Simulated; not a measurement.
## SnI2 (model cell, started as fluorite): a soft mode frozen in

Wanted: the energy along a soft mode of SnI2 (model cell, started as fluorite) and the structure at the end.

Program: an electronic-structure code. Level of theory: DFT r2SCAN, scalar-relativistic, plane waves, PAW. Results are calculated unless marked as measured.

The structure was built from a prototype and need not be the compound's stable phase.

**1. Set-up**

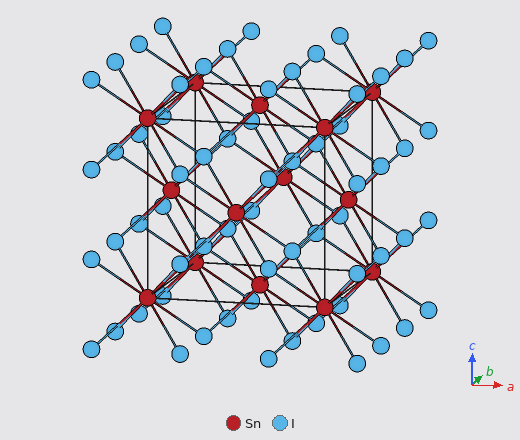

Start, viewed slightly off an axis; tin red, iodine blue. This picture shows the conventional cell, with its axes. Some periodic images of atoms are drawn too.

**2. Phonons on a q mesh**

The cell comes from relaxations at this level that are not shown. Stability and thermal properties need the whole zone. Linear response on a 2×2×2 q mesh gives force constants as far as a supercell of that size would, and the tensors from the zone-centre run are typed in so that the long-range dipole term is interpolated apart.

input.yaml reads:

```yaml
crystal:
  lattice:
    - [0.0, 3.9145805793, 3.9145805793]
    - [3.9145805793, 0.0, 3.9145805793]
    - [3.9145805793, 3.9145805793, 0.0]
  atoms:
    - { symbol: Sn, position: [0.0, 0.0, 0.0] }
    - { symbol: I, position: [0.25, 0.25, 0.25] }
    - { symbol: I, position: [0.75, 0.75, 0.75] }
kpoints:
  mp_grid: { grid: [8, 8, 8] }
hamiltonian:
  xc: r2scan
scf:
  occupations: { method: fixed }
output:
  eigenvalues: true
phonons:
  method: dfpt
  qmesh: [2, 2, 2]
  temperatures: { t_max: 1000, t_step: 50 }
  qpath:
    path:
      - [[0.0, 0.0, 0.0], [0.5, 0.0, 0.5], [0.625, 0.25, 0.625]]
      - [[0.375, 0.375, 0.75], [0.0, 0.0, 0.0], [0.5, 0.5, 0.5], [0.5, 0.25, 0.75], [0.5, 0.0, 0.5]]
    npoints: 10
  non_analytic_term:
    high_frequency_dielectric_tensor: [[7.5828, 0.0, 0.0], [0.0, 7.5828, 0.0], [0.0, 0.0, 7.5828]]
    born_effective_charges:
      - { species: Sn, tensor: [[4.5453, 0.0, 0.0], [0.0, 4.5453, 0.0], [0.0, 0.0, 4.5453]] }
      - { species: I, tensor: [[-2.2726, 0.0, 0.0], [0.0, -2.2726, 0.0], [0.0, 0.0, -2.2726]] }
      - { species: I, tensor: [[-2.2726, 0.0, 0.0], [0.0, -2.2726, 0.0], [0.0, 0.0, -2.2726]] }
    source: "zone-centre run at this cell"
```

Run with:

```
$ dft run input.yaml --threads 4 --pin off --max-ram 7168MiB --backend cpu --events-out ev --progress --plain --runs-dir out
```

Numbers of over 12 decimals in the logs are rounded to 6 here.

The program printed:

```text
Warning: phonons: the dynamical matrix that this run interpolates holds no multipole term above the dipole-dipole one, and a site of this crystal is no centre of inversion, so its interpolated transverse optical and acoustic branches and sound speeds can stay off near Gamma, and the density of states and the thermodynamics with them. What a run solves at a wave vector of phonons.qpoints, Gamma apart, where the deck admits one, is free of this, and under fd what a larger phonons.supercell samples
Engine: dft, aarch64-unknown-linux-gnu
Pseudopotentials: kind: paw
Pseudopotential: Sn, paw, valence charge 14, recommended cutoff 500 eV (meta_gga), Sn.paw
Pseudopotential: I, paw, valence charge 17, recommended cutoff 500 eV (meta_gga), I.paw
Functional definition: r2SCAN
  parameter k0 = 0.174
  parameter k1 = 0.065
  parameter a1 = 4.9479
  exchange = r2scan_x(k0 = k0, k1 = k1, a1 = a1)
  correlation = r2scan_c
Crystal: 3 atoms, lattice volume = 119.974 Å³
Basis set: ecut = 500 eV, 3071 PW (Γ), exchange–correlation on 225×225×225 points (125 copies of the dense FFT grid, shifted against one another)
Bands: 29, of which v1, the nominal top of the filled ones, is band 24 counted from 1 (23 counted from 0)
Symmetry: 48 space group operations
k-points: 95 of 512 (irreducible under 4 space group operations, time reversal used)
Non-local potential: Sn, projectors of the file, l = 0: 2, l = 1: 2, l = 2: 2, l = 3: 2
Non-local potential: I, projectors of the file, l = 0: 2, l = 1: 2, l = 2: 2, l = 3: 2
PAW form: soft (Blöchl's): semilocal exchange-correlation on the pseudo side does not see the compensation charge
PAW frozen core: Sn, regenerated for the run's functional (the file was generated under x = pbe(κ = 0.804, μ = 0.219515), c = pbe(β = 0.066725))
PAW frozen core: I, regenerated for the run's functional (the file was generated under x = pbe(κ = 0.804, μ = 0.219515), c = pbe(β = 0.066725))
PAW one-centre angular grid: Sn, 590 points (default); XC on 249 of its mesh's 2787 points in the sphere
PAW one-centre angular grid: I, 590 points (default); XC on 160 Gauss nodes
Initial density: superposition of atomic densities (neutral atoms: chi_scale 0, normalization atom), corrected by the library's trained network
Initial wavefunctions: pseudopotential atomic-orbital guess
Functional: x = r2scan, c = r2scan; τ floored in thin density (d = 2e-4 eV/Å³)
SCF iter   1: F=—  HF=-21095.790475 eV  |F-HF|=—  |Δ(HF+E_count)|=         —  Δρ=2.59e-3  dr2=8.80e-3  dr2_τ=1.65e-3  ethr=1.77e-3  ⟨swp⟩=5.1  Hψ=10225  notcnv=0  defer=236
preconditioner: auto → Resta (q_TF=auto, 2.342 Å⁻¹)  ε∞=3.4  [insulator: Δε(μ)=1.773 eV  Ē_g=9.259 eV  n_scr=26 (ndim 8)  ℏωp=14.4 eV  f_vac=0.129  ε∞_Penn≈3.4]
SCF iter   2: F=—  HF=-21095.797141 eV  |F-HF|=—  |Δ(HF+E_count)|=   6.67e-3  Δρ=1.38e-3  dr2=3.10e-3  dr2_τ=3.49e-5  ethr=1.83e-5  ⟨swp⟩=2.5  Hψ=5109  notcnv=0  defer=264
SCF iter   3: F=—  HF=-21095.797406 eV  |F-HF|=—  |Δ(HF+E_count)|=   2.65e-4  Δρ=4.38e-4  dr2=1.79e-4  dr2_τ=1.26e-5  ethr=6.46e-6  ⟨swp⟩=2.9  Hψ=5299  notcnv=0  defer=264
SCF iter   4: F=—  HF=-21095.797337 eV  |F-HF|=—  |Δ(HF+E_count)|=   6.89e-5  Δρ=1.83e-4  dr2=4.28e-5  dr2_τ=6.63e-7  ethr=3.73e-7  ⟨swp⟩=2.0  Hψ=4940  notcnv=0  defer=264
SCF iter   5: F=—  HF=-21095.797365 eV  |F-HF|=—  |Δ(HF+E_count)|=   2.79e-5  Δρ=4.55e-5  dr2=5.44e-6  dr2_τ=1.24e-7  ethr=8.92e-8  ⟨swp⟩=2.0  Hψ=4940  notcnv=0  defer=222
SCF iter   6: F=—  HF=-21095.797367 eV  |F-HF|=—  |Δ(HF+E_count)|=   1.83e-6  Δρ=1.77e-5  dr2=4.11e-7  dr2_τ=9.07e-9  ethr=1.13e-8  ⟨swp⟩=2.0  Hψ=3419  notcnv=0  defer=204
SCF iter   7: F=—  HF=-21095.797392 eV  |F-HF|=—  |Δ(HF+E_count)|=   2.50e-5  Δρ=6.39e-6  dr2=3.79e-8  dr2_τ=1.30e-9  ethr=8.55e-10  ⟨swp⟩=2.0  Hψ=4967  notcnv=0  defer=178
SCF iter   8: F=—  HF=-21095.797392 eV  |F-HF|=—  |Δ(HF+E_count)|=   8.57e-9  Δρ=9.45e-7  dr2=8.64e-10  dr2_τ=3.19e-11  ethr=7.90e-11  ⟨swp⟩=2.0  Hψ=4940  notcnv=0  defer=179
SCF iter   9: F=—  HF=-21095.797392 eV  |F-HF|=—  |Δ(HF+E_count)|=   1.70e-9  Δρ=3.91e-7  dr2=1.32e-10  dr2_τ=2.98e-12  ethr=1.80e-12  ⟨swp⟩=2.0  Hψ=3984  notcnv=0  defer=179
SCF iter  10: F=-21095.797392 eV  HF=-21095.797392 eV  |F-HF|=3.64e-12  |Δ(HF+E_count)|=  1.82e-11  Δρ=3.42e-8  dr2=1.52e-12  dr2_τ=1.62e-14  ethr=1.00e-12  ⟨swp⟩=13.8  Hψ=21017  notcnv=0
SCF 1 converged in 10 iterations: F = -21095.797392 eV  dr2 = 1.52e-12
  greatest PAW one-centre occupation: 0.999 electrons in one spin orbital (limit 2), on the I atom at site 2 (counted from 0), in its partial waves of l = 2
DFPT response loops at Γ: preconditioner auto → Resta (q_TF=auto, 2.342 Å⁻¹)  ε∞=5.8 (no band partly filled); β = 1.00, the filter's whole step (`scf.mixing.beta` (0.50) is not read by the response loops at its default; to damp them type it under 1.00, their step now; it binds the ground state too); Broyden in place of MSR1
NSCF: frozen V_eff on 29 k-points
NSCF: frozen V_eff on 300 k-points
DFPT response loops at q = (0, 0, -0.5) (fractional): mixed as the last ones told, above
NSCF: frozen V_eff on 190 k-points
DFPT response loops at q = (0, -0.5, -0.5) (fractional): mixed as the last ones told, above
SCF converged after 10 iterations
Free energy (F): -21095.797392 eV
Harris-Foulkes:  -21095.797392 eV  (|F-HF|=3.64e-12)
Internal energy: -21095.797392 eV  (E = F + TS)
E sigma→0 (E₀):  -21095.797392 eV
Fermi energy:    5.314861 eV
--- Per-component energies (eV) ---
  E_band       = -946.138602
  E_kinetic    = 560.010066
  E_local      = -5177.042949  (includes V_loc(G=0)·N_el)
  E_nonlocal   = -215.609226
  E_hartree    = 2727.675666
  E_xc         = -616.890847
  E_vxc        = -383.338453  (∫ρ·V_xc dr)
  E_paw        = -13830.086103  (= ΣΔE_a)
  E_vpaw       = -1208.211287  (= ΣTr[D̂ρ^β])
  E_aug_tail   = -0.000056  (compensation charges beyond the density's cutoff)
  E_vtau       = 22.701945  (kinetic-family band-sum trace: ∫τ·v_τ [+ j·A + Jᵃ·Aᵃ] dr)
  E_ewald      = -4544.735370
  E_core_change = 0.881426  (= ΣΔE_core)
  E_smearing   = -0.000000  (= −TS)
  E_closure    = -0.000000  (closes the sum)
  Σ components = -21095.797392   (vs F -21095.797392, Δ=0.00e0)
--- Band table (eV; the first three rows and the last of 95) ---
  k-point 0: bands = [... 20 lower, 2.9053, 3.9834, 3.9834, 3.9834, 7.3355, 7.3355, 7.3355, 11.5080, ... 1 higher]
  k-point 1: bands = [... 20 lower, 2.8858, 3.9244, 3.9244, 4.3767, 7.4195, 7.4674, 7.4674, 11.7608, ... 1 higher]
  k-point 2: bands = [... 20 lower, 2.8511, 3.7717, 3.7717, 4.8687, 7.8365, 7.8365, 7.9050, 12.3945, ... 1 higher]
  k-point 94: bands = [... 20 lower, 3.0162, 4.2197, 5.0943, 5.1618, 8.5562, 8.7356, 8.7356, 11.9649, ... 1 higher]
--- Phonons (Γ-DFPT): 2 representative perturbations + reference, on 95 of 512 k-points (Σ response iterations 16) ---
  k mesh reduced under 4 symmetry operations, with k and −k counted as one. Each operation leaves every solved perturbation unchanged. A smaller set is not considered because the functional reads the kinetic-energy density
  ASR residual: 2.103e-4 → 0.000e0 eV/Å²; symmetrization residual: 2.055e-4 eV/Å²
  ASR residual per site (eV/Å²): 2.10e-4 1.25e-4 1.25e-4
  Γ frequencies (cm⁻¹): -33.81 -33.81 -33.81 0.00 0.00 0.00 88.13 88.13 88.13
--- Phonons (arbitrary-q DFPT): 3 irreducible q on the 2×2×2 mesh ---
  q = [0.0000, 0.0000, 0.0000] (star 1, of the zone-centre solve; hermiticity 2.17e-4, symmetrization 1.32e-10): -33.81 -33.81 -33.81 -0.00 -0.00 0.00 88.13 88.13 88.13
  q = [0.0000, 0.0000, -0.5000] (star 4, 2 solved perturbations on 150 of 512 k-point pairs; hermiticity 5.51e-5, symmetrization 2.31e-11): -47.12 -47.12 43.38 53.37 53.37 73.09 73.09 79.34 81.15
  q = [0.0000, -0.5000, -0.5000] (star 3, 4 solved perturbations in 308 linear systems a pass and spin channel, the states on 95 of 512 k-point pairs; hermiticity 2.21e-5, symmetrization 4.78e-12): -52.31 -52.31 -37.66 11.23 11.23 78.31 78.31 100.15 102.20
  sum rule: each row above includes the acoustic sum rule's correction from the zone centre's row sums; it moved no ω² by more than (0.69 cm⁻¹)²
  mesh force constants: q→R imaginary residual 7.98e-17; ASR residual 2.103e-4 → 0.000e0 eV/Å²; symmetrization residual 1.776e-15 eV/Å²
  interpolated dispersion: 63 rows × 9 modes
  density of states and harmonic sums: on the 14×14×14 q-mesh, interpolated from the force constants of a 2×2×2 supercell (with the dipole–dipole term of supplied tensors)
  largest difference from the sums on the solved wave vectors: F 1.64e-1 eV, S 2.23e-4 and C_V 5.92e-5 eV/K
  zero-point energy: 0.026369 eV/cell   skipped modes (ω ≤ 0): 234, of them read as no rigid motion or as one in doubt: 231 (2.187e0 modes/cell left out, lowest -53.56 cm⁻¹)   left out of the sums: 2.43e-1 of the cell's modes: C_V's classical limit lies that fraction below 3 k_B per atom; for a crystal, a wire or a layer, F and S can be off by more, and a phonons.interpolated_qmesh denser along its periods is the remedy for the sampling
```

The job ended after 10 min (4 threads of Arm Neoverse V1, shared host; peak memory 4.6 GiB).

Reading the cycles: dr2 is the Hartree energy of the density residual (eV), the measure of convergence; HF is the Harris–Foulkes estimate of the energy, which meets the free energy F at convergence.

This step gave:

| Property | Result |
| --- | --- |
| gap on the k-mesh | 1.762 eV |
| volume per atom | 39.99 Å³ |
| sum-rule residual before enforcement | 2.10e-4 eV/Å² |
| lowest frequency on the path | -53.63 cm⁻¹ |
| point group | m-3m |
| highest frequency on the path or at a solved wavevector | 112.6 cm⁻¹ |
| highest optical mode at the zone centre (no LO-TO term) | 88.13 cm⁻¹ |
| lowest optical zone-centre mode | -33.81 cm⁻¹ |
| lowest mode on the q mesh (acoustic modes at Γ apart) | -52.31 cm⁻¹ |

Frequencies (cm⁻¹) solved at each irreducible wavevector; negative means imaginary. Frequencies by wavevector, by row:

| q in reciprocal lattice units | star | mode 1 | mode 2 | mode 3 | mode 4 | mode 5 | mode 6 | mode 7 | mode 8 | mode 9 |
| --- | --- | --- | --- | --- | --- | --- | --- | --- | --- | --- |
| 0 0 0 | 1 | -33.8 | -33.8 | -33.8 | 0 | 0 | 0 | 88.1 | 88.1 | 88.1 |
| 0 0 -0.5 | 4 | -47.1 | -47.1 | 43.4 | 53.4 | 53.4 | 73.1 | 73.1 | 79.3 | 81.2 |
| 0 -0.5 -0.5 | 3 | -52.3 | -52.3 | -37.7 | 11.2 | 11.2 | 78.3 | 78.3 | 100.2 | 102.2 |

Interpolated from a 2×2×2 q mesh, with the LO-TO term (at Γ the limit along the path; where Γ stands inside the path, tables give the limit on arrival). Phonon branches along the path, in cm⁻¹:

| point | branch 1 | branch 2 | branch 3 | branch 4 | branch 5 | branch 6 | branch 7 | branch 8 | branch 9 |
| --- | --- | --- | --- | --- | --- | --- | --- | --- | --- |
| Γ | -34 | -34 | 0 | 0 | 0 | 88 | 88 | 88 | 113 |
| X | -52 | -52 | -38 | 11 | 11 | 78 | 78 | 100 | 102 |
| U | -48 | -30 | -28 | 30 | 31 | 76 | 79 | 80 | 97 |
| jump to K | -48 | -30 | -28 | 30 | 31 | 76 | 79 | 80 | 97 |
| Γ | -34 | -34 | 0 | 0 | 0 | 88 | 88 | 88 | 113 |
| L | -47 | -47 | 43 | 53 | 53 | 73 | 73 | 79 | 81 |
| W | -54 | -24 | -19 | 42 | 42 | 68 | 68 | 90 | 93 |
| X | -52 | -52 | -38 | 11 | 11 | 78 | 78 | 100 | 102 |

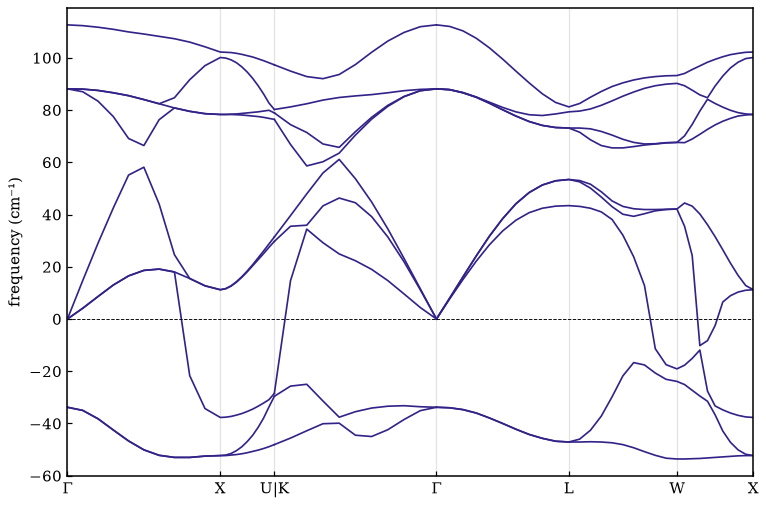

Phonon branches along the path.

Symmetry leaves 3 wavevectors to solve. The lowest mode among them, the acoustic zeros apart, lies at q = (0, -0.5, -0.5) and is imaginary, 52.3i cm⁻¹, so the energy falls along it.

**3. The mode frozen in, largest atomic shift 0 Å**

The mode followed lies at q = (0, -0.5, -0.5) with frequency 52.3i cm⁻¹ and is 2-fold degenerate, the softest among the wavevectors solved. At small amplitude the distorted cell has space group no. 11 by a symmetry search on the positions. The undistorted cell that holds it gives the zero of energy on the same k mesh.

System of this step: SnI2 (model cell, started as fluorite). It takes space group Fm-3m (No. 225, cubic). Conventional cell: a = 7.829 Å, b = 7.829 Å, c = 7.829 Å, α = 90.00°, β = 90.00°, γ = 90.00°. Sn has 8 I at 3.39 Å nearest. I has 4 Sn at 3.39 Å nearest. Farther neighbours and most contacts between anions are not listed.

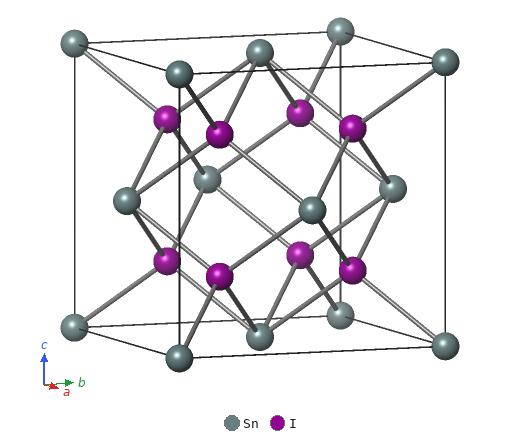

The cell of this step (tin teal, iodine purple). Some periodic images of atoms are drawn too.

input.yaml reads:

```yaml
crystal:
  lattice:
    - [0.0, -3.9145805793, -3.9145805793]
    - [0.0, 3.9145805793, -3.9145805793]
    - [7.8291611585, 0.0, 0.0]
  atoms:
    - { symbol: Sn, position: [0.0, 0.0, 0.0] }
    - { symbol: Sn, position: [0.5, 0.5, 0.5] }
    - { symbol: I, position: [0.0, 0.5, 0.75] }
    - { symbol: I, position: [0.5, 0.0, 0.25] }
    - { symbol: I, position: [1.0, 0.5, 0.25] }
    - { symbol: I, position: [0.5, 0.0, 0.75] }
kpoints:
  mp_grid: { grid: [4, 4, 4] }
hamiltonian:
  xc: r2scan
scf:
  occupations: { method: gaussian, width: 0.02 }
output:
  forces: true
  stress: true
  eigenvalues: true
```

The program printed:

```text
[...]
Crystal: 6 atoms, lattice volume = 239.947 Å³
Basis set: ecut = 500 eV, 6097 PW (Γ), exchange–correlation on 180×180×240 points (64 copies of the dense FFT grid, shifted against one another)
Bands: 58, of which v1, the nominal top of the filled ones, is band 48 counted from 1 (47 counted from 0)
Symmetry: 32 space group operations
[...]
k-points: 18 of 64
[...]
k-point 0: bands = [... 44 lower, 3.9840, 4.9573, 4.9573, 5.3160, 7.3356, 7.3356, 7.3356, 7.4349, ... 3 higher]
  k-point 1: bands = [... 44 lower, 4.1843, 4.8319, 4.8319, 4.8573, 7.1651, 7.2770, 7.6499, 7.6499, ... 3 higher]
  k-point 2: bands = [... 44 lower, 4.5307, 4.5307, 4.5307, 4.5307, 7.0762, 7.0762, 8.3915, 8.3915, ... 3 higher]
  k-point 17: bands = [... 44 lower, 5.0954, 5.0954, 5.1629, 5.1629, 8.5560, 8.5560, 8.7354, 8.7354, ... 3 higher]
[key lines of the parts left out:]
SCF converged after 7 iterations
Free energy (F): -42191.591315 eV
Fermi energy:    6.196001 eV
P = ⅓ Tr σ = 0.0045 GPa (0.045 kbar)
```

The job ended after 8.9 s (4 threads; peak memory 1.2 GiB; 35 s of CPU time).

Numbers from this step:

| Quantity | Value |
| --- | --- |
| pressure | 0.004549 GPa |
| gap on the k-mesh | 1.760 eV |
| energy from the undistorted cell | 0 meV/atom |

At this level the gap is 1.76 eV on the k-mesh of the self-consistent run, which can miss the band edges.

**4. The mode frozen in, largest atomic shift 0.45 Å**

The atoms are moved along the unstable eigenvector, the largest shift by 0.45 Å, with the cell fixed.

input.yaml, the sections that differ from step 3:

```yaml
crystal:
  lattice:
    - [0.0, -3.9145805793, -3.9145805793]
    - [0.0, 3.9145805793, -3.9145805793]
    - [7.8291611585, 0.0, 0.0]
  atoms:
    - { symbol: Sn, position: [0.0263420993, 0.0768986469, 0.0] }
    - { symbol: Sn, position: [0.4736579007, 0.4231013531, 0.5] }
    - { symbol: I, position: [0.0031577652, 0.490781757, 0.75] }
    - { symbol: I, position: [0.4968422348, 0.009218243, 0.25] }
    - { symbol: I, position: [1.0031577652, 0.490781757, 0.25] }
    - { symbol: I, position: [0.4968422348, 0.009218243, 0.75] }
# kpoints, hamiltonian, scf, output: as in step 3
```

The program printed:

```text
[...]
Crystal: 6 atoms, lattice volume = 239.947 Å³
Basis set: ecut = 500 eV, 6097 PW (Γ), exchange–correlation on 180×180×240 points (64 copies of the dense FFT grid, shifted against one another)
Bands: 58, of which v1, the nominal top of the filled ones, is band 48 counted from 1 (47 counted from 0)
Symmetry: 4 space group operations
[...]
k-points: 30 of 64
[...]
k-point 0: bands = [... 44 lower, 4.2916, 4.8916, 4.9532, 5.1596, 7.0917, 7.5787, 7.7884, 8.0047, ... 3 higher]
  k-point 1: bands = [... 44 lower, 4.3398, 4.7038, 4.7562, 4.8169, 7.4326, 7.6201, 7.7906, 7.9651, ... 3 higher]
  k-point 2: bands = [... 44 lower, 4.4401, 4.4401, 4.5542, 4.5542, 7.5577, 7.5577, 8.2602, 8.2603, ... 3 higher]
  k-point 29: bands = [... 44 lower, 4.9740, 4.9740, 5.0896, 5.0896, 8.3773, 8.3773, 9.1239, 9.1239, ... 3 higher]
[key lines of the parts left out:]
SCF converged after 7 iterations
Free energy (F): -42191.691585 eV
Fermi energy:    6.207435 eV
P = ⅓ Tr σ = 1.5091 GPa (15.091 kbar)
```

Run time: 16 s. Hardware: 4 threads; peak memory 1.4 GiB.

Numbers from this step:

| Item | Value |
| --- | --- |
| pressure | 1.509 GPa |
| gap on the k-mesh | 1.748 eV |
| energy from the undistorted cell | -16.71 meV/atom |

The energy, extrapolated to zero smearing, is -16.71 meV/atom against the undistorted cell.

The run ends at a pressure of 1.51 GPa, with forces up to 0.23 eV/Å.

**5. Energy along the mode, all amplitudes (two of the runs are shown above)**

An imaginary frequency means negative curvature, so the energy should fall and then rise again as anharmonic terms take over.

This step gave:

- depth at the lowest point sampled: 16.71 meV/atom
- largest atomic shift at that point: 0.45 Å

Table of energy from the parent by largest atomic shift:

| largest atomic shift (Å) | energy from the parent (meV/atom) |
| --- | --- |
| 0.000 | 0 |
| 0.040 | -0.33 |
| 0.080 | -1.30 |
| 0.140 | -3.81 |
| 0.220 | -8.48 |
| 0.320 | -14.5 |
| 0.450 | -16.7 |
| 0.600 | -0.049 |

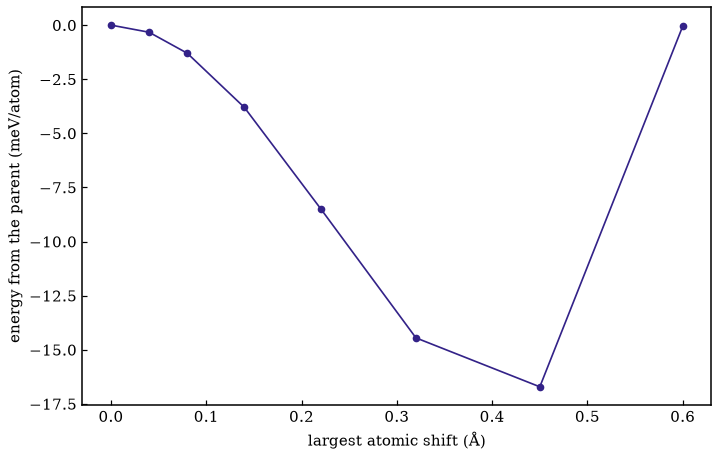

Energy from the parent against largest atomic shift.

Displacement at unit largest shift by atom:

| atom | x (Å) | y (Å) | z (Å) | size |
| --- | --- | --- | --- | --- |
| Sn1 | 0.00 | 0.44 | -0.90 | 1.00 |
| Sn2 | 0.00 | -0.44 | 0.90 | 1.00 |
| I3 | 0.00 | -0.11 | 0.05 | 0.12 |
| I4 | 0.00 | 0.11 | -0.05 | 0.12 |
| I5 | 0.00 | -0.11 | 0.05 | 0.12 |
| I6 | 0.00 | 0.11 | -0.05 | 0.12 |

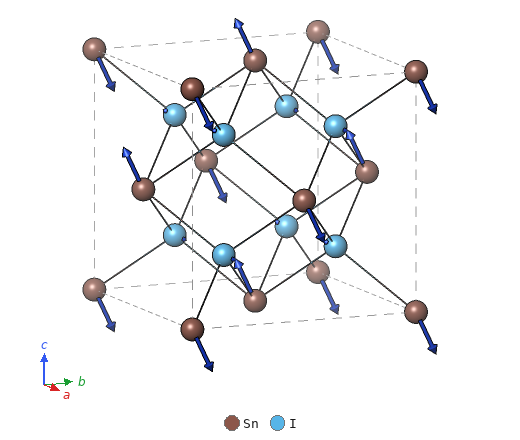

Displacement at unit largest shift as arrows, the longest 1.00 Å. Some periodic images of atoms are drawn too.

The lowest of the steps tried is at 0.45 Å, 16.7 meV/atom below the parent; the bottom of the well need not coincide with a step.

[end of part 1 of 2]

[Logs are printed without paths, hosts, clocks, repeated set-up lines and the standing remarks that a program may print on its own settings, such as how far it seeks lower states.]

[Hosts, paths, dates, database ids (printed as entryN), source tags and the programs' standing remarks are cut or masked in the printed files.]
